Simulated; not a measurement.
A series of calculations on Si3N2H10 and related structures

## 1. Relaxation

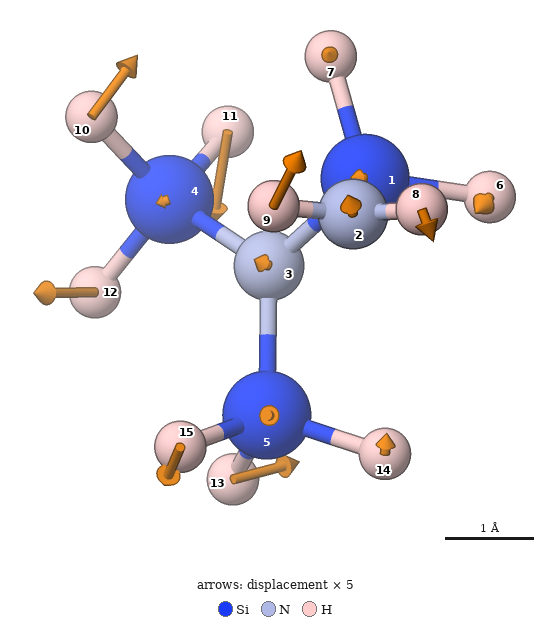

A relaxation of Si$_{3}$N$_{2}$H$_{10}$. The starting structure is drawn; orange arrows show the displacements, magnified 5 times. The two geometries are superimposed by the best rigid fit.

The picture is a ball-and-stick view, seen from a free direction.

It is one of the separated products of a reaction.

Computed with an electronic-structure code, RKS PBE0-D4/def2-TZVP.

The input:
```yaml
crystal:
  periodic: [false, false, false]
  atoms:
    - {symbol: Si, position_ang: [-1.691357, 0.288473, -0.057073]}
    - {symbol: N, position_ang: [-1.076443, 1.441914, -1.142480]}
    - {symbol: N, position_ang: [-0.494762, -0.955511, 0.170768]}
    - {symbol: Si, position_ang: [0.004291, -1.356577, 1.776886]}
    - {symbol: Si, position_ang: [0.276196, -1.616257, -1.235536]}
    - {symbol: H, position_ang: [-2.952578, -0.233418, -0.646802]}
    - {symbol: H, position_ang: [-1.976099, 0.755113, 1.334778]}
    - {symbol: H, position_ang: [-1.672436, 1.948160, -1.774144]}
    - {symbol: H, position_ang: [-0.211890, 1.924020, -0.908706]}
    - {symbol: H, position_ang: [0.569968, -0.168808, 2.480312]}
    - {symbol: H, position_ang: [-1.116206, -1.874346, 2.605075]}
    - {symbol: H, position_ang: [1.067436, -2.392977, 1.691718]}
    - {symbol: H, position_ang: [0.669263, -3.024661, -0.964954]}
    - {symbol: H, position_ang: [-0.662660, -1.576099, -2.384195]}
    - {symbol: H, position_ang: [1.514508, -0.874390, -1.609405]}
basis:
  gaussian: {orbitals: def2-TZVP}
hamiltonian: {xc: pbe0, dispersion: d4}
relax: {f_tol: 0.005, max_steps: 200}
```

Command:
```bash
dft run in.yaml --threads 4 --pin off --events-out ev --progress --plain --max-ram 66560MiB --backend cuda --devices 0, --max-vram 37GiB
```

Question: Which element moves most?

Answer: Hydrogen: up to 0.25 Å, against 0.07 Å for nitrogen.

Question: What did the optimiser do to the structure, and how much energy did it gain?

Answer: Over 11 accepted moves (12 points after the start) the energy falls by 0.020 eV. The largest force component goes from 0.46 to 0.0036 eV/Å. The line search rejected the trial step at point 5 of the run, counted from 0. The atom that moves furthest after the best rigid fit is H11 (0.25 Å). By element the largest moves are H 0.25 Å, N 0.07 Å, Si 0.06 Å. Among the contacts that change: N2–H9 1.017 → 1.006 Å, Si1–N2 1.699 → 1.708 Å, Si1–N3 1.741 → 1.732 Å, N3–Si4 1.729 → 1.734 Å. Bond angles that change, for instance: Si1–N2–H9 118.9° → 122.9°, N2–Si1–H6 107.0° → 104.8°. The run took about 28 s of wall time on a shared GPU.

## 2. Relaxation

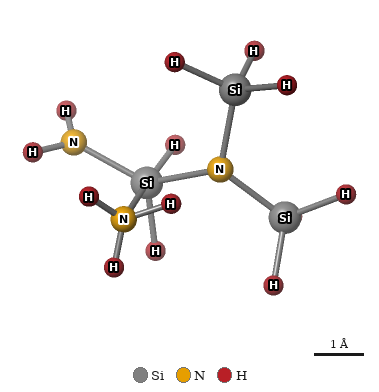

Si3N3H13 (started from a transition state, displaced along its imaginary mode), before the relaxation. Style: ball-and-stick. Shown face on.

Computed with an electronic-structure code, RKS PBE0-D4/def2-TZVP.

The input:
```yaml
crystal:
  periodic: [false, false, false]
  atoms:
    - {symbol: Si, position_ang: [-0.781027, 0.873784, 0.001821]}
    - {symbol: N, position_ang: [1.114056, 1.517193, 0.200082]}
    - {symbol: N, position_ang: [-0.980606, 1.879012, -1.392539]}
    - {symbol: H, position_ang: [1.198720, 0.485595, 0.321910]}
    - {symbol: N, position_ang: [0.290591, -0.685384, 0.252511]}
    - {symbol: Si, position_ang: [-0.030396, -1.429872, 1.792025]}
    - {symbol: Si, position_ang: [0.466813, -1.701105, -1.145830]}
    - {symbol: H, position_ang: [-2.016105, 0.077908, -0.277415]}
    - {symbol: H, position_ang: [-1.041852, 1.349257, 1.403064]}
    - {symbol: H, position_ang: [1.264616, 2.126469, 0.999585]}
    - {symbol: H, position_ang: [1.567321, 1.928371, -0.610115]}
    - {symbol: H, position_ang: [-1.825426, 1.780509, -1.933718]}
    - {symbol: H, position_ang: [-0.458072, 2.700128, -1.652873]}
    - {symbol: H, position_ang: [0.629988, -0.640279, 2.872829]}
    - {symbol: H, position_ang: [-1.492763, -1.482412, 2.053702]}
    - {symbol: H, position_ang: [0.512816, -2.817642, 1.825132]}
    - {symbol: H, position_ang: [1.475182, -2.772966, -0.912823]}
    - {symbol: H, position_ang: [-0.826313, -2.333197, -1.515223]}
    - {symbol: H, position_ang: [0.932357, -0.855470, -2.282124]}
basis:
  gaussian: {orbitals: def2-TZVP}
hamiltonian: {xc: pbe0, dispersion: d4}
relax: {f_tol: 0.005, max_steps: 200}
```

Command:
```bash
dft run in.yaml --threads 4 --pin off --events-out ev --progress --plain --max-ram 66560MiB --backend cuda --devices 0, --max-vram 37GiB
```

Predict the outcome.

Answer. The largest move after the best rigid fit is that of H10, 1.55 Å. By element the largest moves are H 1.55 Å, Si 1.07 Å, N 0.84 Å. Among the contacts that change: H4–N5 1.483 → 3.455 Å, Si1–N2 2.011 → 3.790 Å, Si1–H4 2.043 → 3.706 Å, Si1–N5 1.908 → 1.741 Å. Bonds break, among them: Si1–N2 (2.01 → 3.79 Å). Bond angles that change, for instance: N3–Si1–N5 130.2° → 108.7°, N5–Si1–H8 93.1° → 112.6°, N3–Si1–H8 93.6° → 107.0°. After 38 accepted moves (40 points after the start) the energy has fallen by 117.6 kJ/mol. The largest force component goes from 2.6 to 0.0037 eV/Å. The line search rejected the trial steps at points 13, 29 of the run, counted from 0. The run took about 120 s of wall time on a shared GPU.

Step by step:

```csv
step,"E − E(0), kJ/mol","largest force component, eV/Å",note
0,0.00,2.5537,
1,-23.49,0.9448,
2,-49.45,1.7419,
3,-71.53,0.6448,
4,-87.22,0.5723,
5,-97.65,0.6040,
6,-102.90,0.6713,
7,-108.03,0.3907,
8,-110.83,0.2859,
9,-113.45,0.0940,
10,-115.04,0.1371,
12,-115.85,0.0799,
13,-115.41,0.1085,rejected
15,-116.18,0.0335,
16,-116.28,0.0968,
18,-116.50,0.1442,
19,-116.57,0.1683,
21,-116.74,0.1130,
23,-116.89,0.1151,
24,-116.96,0.0977,
26,-117.13,0.2010,
27,-117.23,0.0952,
29,-117.19,0.0508,rejected
31,-117.38,0.0545,
32,-117.42,0.0726,
34,-117.51,0.0660,
35,-117.53,0.0614,
37,-117.56,0.0383,
38,-117.56,0.0225,
40,-117.57,0.0037,
```

The structure at the end:

```xyz
19

Si   -1.6883    0.3042   -0.0646
N     1.7112    1.9759    0.0561
N    -1.0576    1.4535   -1.1454
H     1.5848    1.6668    1.0130
N    -0.5044   -0.9511    0.1670
Si   -0.0167   -1.3591    1.7749
Si    0.2671   -1.6170   -1.2366
H    -2.9515   -0.2051   -0.6611
H    -1.9753    0.7715    1.3265
H     2.3372    2.7712    0.0776
H     2.1874    1.2282   -0.4350
H    -1.6459    1.9661   -1.7792
H    -0.1898    1.9272   -0.9069
H     0.5566   -0.1776    2.4827
H    -1.1458   -1.8676    2.5970
H     1.0372   -2.4052    1.6932
H     0.6458   -3.0294   -0.9662
H    -0.6659   -1.5665   -2.3896
H     1.5139   -0.8861   -1.6035
```

After the run, drawn alike:

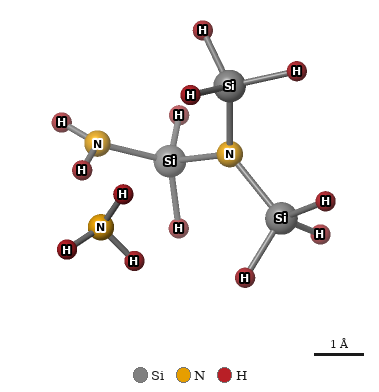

## 3. Reaction

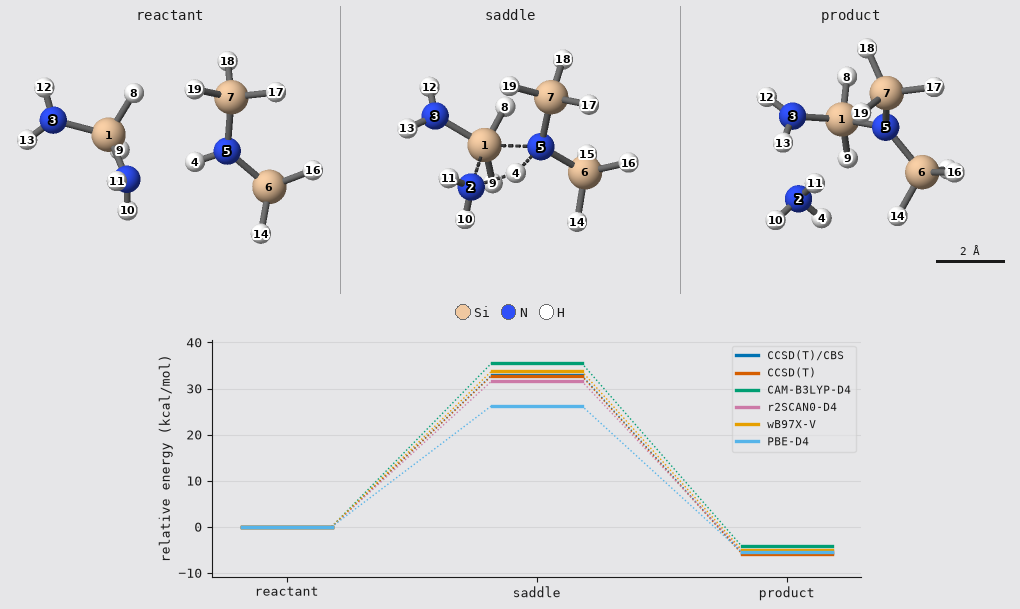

A reaction step of Si₃N₃H₁₃, with its energy diagram. A ball-and-stick model, seen at a tilt. Dashed sticks mark bonds that form or break.

Stationary points at PBE0-D4/def2-TZVP, single-point energies with CCSD(T)/CBS, CCSD(T), CAM-B3LYP-D4, r2SCAN0-D4, wB97X-V, PBE-D4 (def2-TZVPP where no basis is named). The energies are electronic, without zero-point or thermal terms, and both ends are the relaxed geometries reached downhill from the saddle, with any fragments still in contact. CCSD(T)/CBS stands for a frozen-core estimate: MP2 correlation extrapolated from def2-TZVPP and def2-QZVPP, CCSD(T) minus MP2 from the smaller set.

### Describe the step and its energetics.

Counted by bonded pieces, the reactant holds SiH₆N₂ + Si₂H₇N and the product holds NH₃ + Si₃H₁₀N₂. From the reactant over the saddle to the product, bonds form: Si1–N5 (3.83 → 2.01 → 1.74 Å), N2–H4 (2.10 → 1.40 → 1.01 Å). Bonds break: Si1–N2 (1.73 → 1.93 → 3.79 Å), H4–N5 (1.02 → 1.19 → 3.45 Å). The saddle has one imaginary mode, 1007i cm⁻¹. With CCSD(T)/CBS the barrier is 32.9 kcal/mol from the reactant and 38.6 kcal/mol from the product, and the product lies 5.6 kcal/mol below the reactant.

```tsv
level	barrier from the reactant (kcal/mol)	barrier from the product (kcal/mol)	the product less the reactant (kcal/mol)
CCSD(T)/CBS	32.9	38.6	−5.6
CCSD(T)	32.8	38.6	−5.8
CAM-B3LYP-D4	35.5	39.7	−4.2
r2SCAN0-D4	31.6	36.8	−5.2
wB97X-V	33.8	38.8	−5.0
PBE-D4	26.3	31.7	−5.4
```

Against CCSD(T)/CBS, CCSD(T) comes closest on the barrier from the reactant (−0.2 kcal/mol) and PBE-D4 misses most (−6.6 kcal/mol).

Hardware used for the timed runs behind this: one NVIDIA H100 GPU, with 4 threads of AMD EPYC 7R13. The hosts and some GPUs were shared, and the program was a development build.
